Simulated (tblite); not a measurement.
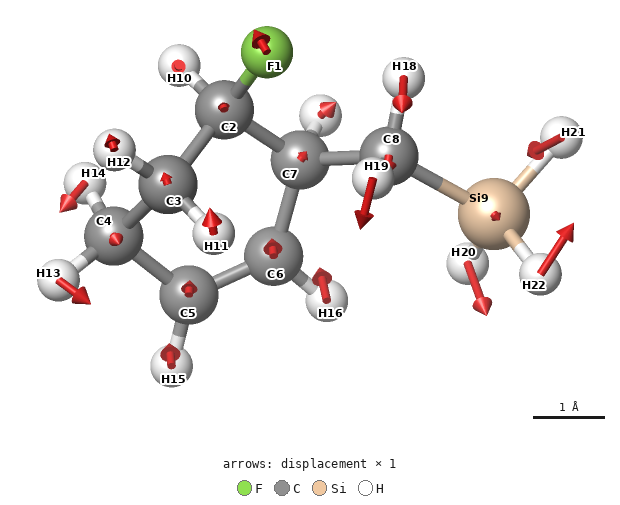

A relaxation of C$_{7}$H$_{13}$FSi. The starting structure is drawn; red arrows show the displacements, at their true length. The two geometries are superimposed by the best rigid fit.

A ball-and-stick model, seen at a tilt.

The calculation used tblite, GFN2-xTB geometry optimisation, gas phase. 

Q: Which element moves most?

A: Hydrogen: up to 1.07 Å, against 0.45 Å for fluorine.

Q: What did the optimiser do to the structure, and how much energy did it gain?

A: An H atom moves most after the best rigid fit: 1.07 Å. By element the largest moves are H 1.07 Å, F 0.45 Å, C 0.36 Å, Si 0.13 Å. Among the contacts that change: C–Si 1.847 → 1.901 Å, C–H 1.126 → 1.097 Å, C–C 1.472 → 1.499 Å, C–C 1.511 → 1.534 Å. Among the angles between lasting bonds that change: C–C–C 103.4° → 111.6°, C–C–C 104.5° → 112.4°, H–C–H 113.6° → 107.0°. Among other motions, torsion angles change about C–Si by about 65°, C–C by about 30°, C–C by about 25°. After 163 geometry steps the energy has fallen by 0.782 eV. The run took 2.5 s on 1 thread of Arm Neoverse N1, on a shared host.
